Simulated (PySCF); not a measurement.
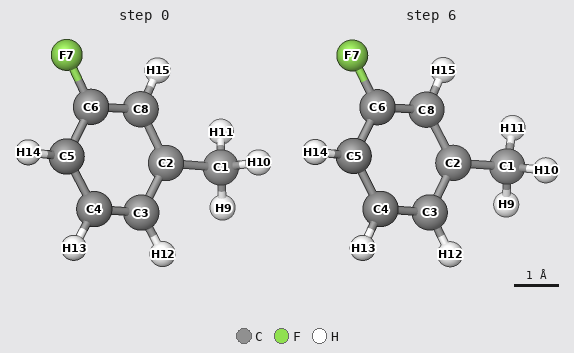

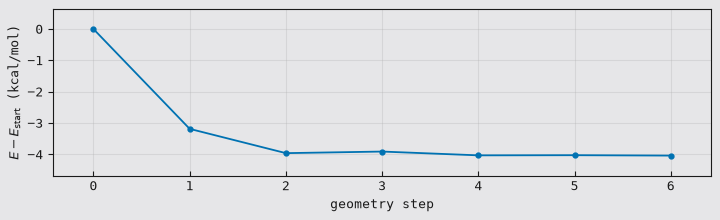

First and last geometry of a relaxation of C7H7F, with the history of the run. The picture is a ball-and-stick view, seen at a tilt.

The start comes from GFN2-xTB. Its atoms were then displaced at random by about 0.01 Å.

Level of theory: PBE0-D3(BJ)/def2-TZVP geometry optimisation, gas phase (PySCF). 

**What do the curves and the structures tell?**

It converged. The largest move after the best rigid fit is that of H10, 0.18 Å. Largest moves by element: H 0.18 Å, F 0.06 Å, C 0.05 Å. Among the contacts that change: C3–C4 1.331 → 1.386 Å, C1–H9 1.048 → 1.092 Å, C8–H15 1.055 → 1.084 Å, C1–C2 1.525 → 1.498 Å. Among the angles between lasting bonds that change: C5–C4–H13 115.3° → 119.5°, C2–C1–H11 108.3° → 111.5°, H9–C1–H10 110.2° → 107.3°. Over 6 geometry steps the energy falls by 4.04 kcal/mol.

| step | E − E(0), kcal/mol |
| --- | --- |
| 0 | 0.00 |
| 1 | -3.18 |
| 2 | -3.96 |
| 3 | -3.91 |
| 4 | -4.03 |
| 5 | -4.02 |
| 6 | -4.04 |

The PBE0-D3(BJ)/def2-TZVP geometry optimisation behind this (15 atoms in its input) took 2.5 min (wall time) on 2 threads of Intel Xeon 6975P-C, with a peak memory of 1.8 GiB. The host was shared with other jobs.
